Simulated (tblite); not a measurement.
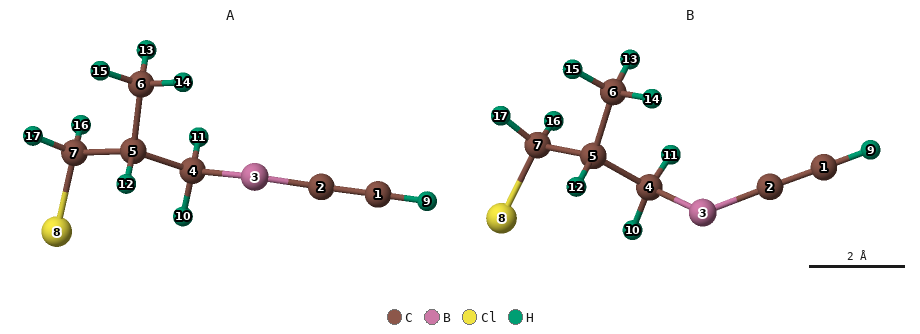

Two geometries of C6H9BCl (multiplicity 2), drawn at one scale. One is the start of a relaxation, the other its converged end. The picture is a ball-and-stick view, seen at a tilt.

Level of theory: GFN2-xTB geometry optimisation, gas phase (tblite 0.8.0). 

**Which of the two is the end point?**

Structure A is the relaxed one. H9 moves most after the best rigid fit: 1.17 Å. Largest moves by element: H 1.17 Å, B 0.84 Å, C 0.66 Å, Cl 0.43 Å. Near-neighbour distances that change, for instance: C2–B3 1.526 → 1.424 Å, B3–C4 1.615 → 1.546 Å, C6–H14 1.118 → 1.088 Å, C4–H10 1.117 → 1.096 Å. Among the angles between lasting bonds that change: C2–B3–C4 119.8° → 150.4°, C1–C2–B3 178.7° → 171.5°, B3–C4–C5 112.1° → 116.8°. Groups turn about B3–C4 by about 55°. The energy falls by 9.23 kcal/mol in 93 geometry steps.

Run time: the GFN2-xTB geometry optimisation behind this (17 atoms in its input) took 0.73 s on one thread of Arm Neoverse V1, with a peak memory of 0.18 GiB. The host was shared, so the time is rough.
